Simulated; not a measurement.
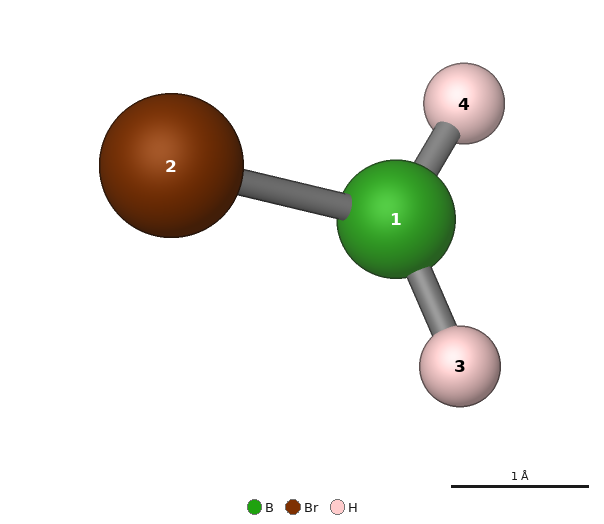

Atoms carry their numbers in the input. The geometry was computed by an optimisation with PBE0-D4/def2-TZVP.

Give these bond angles: Br2–B1–H3, H3–B1–H4.

```csv
angle,degrees
Br2–B1–H3,117.8
H3–B1–H4,124.3
```

Run time: the PBE0-D4/def2-TZVP relaxation behind this (4 atoms in its input) needed 7 s of wall time on 2 threads of AMD EPYC 7R43. The host was shared, and the program was a development build.
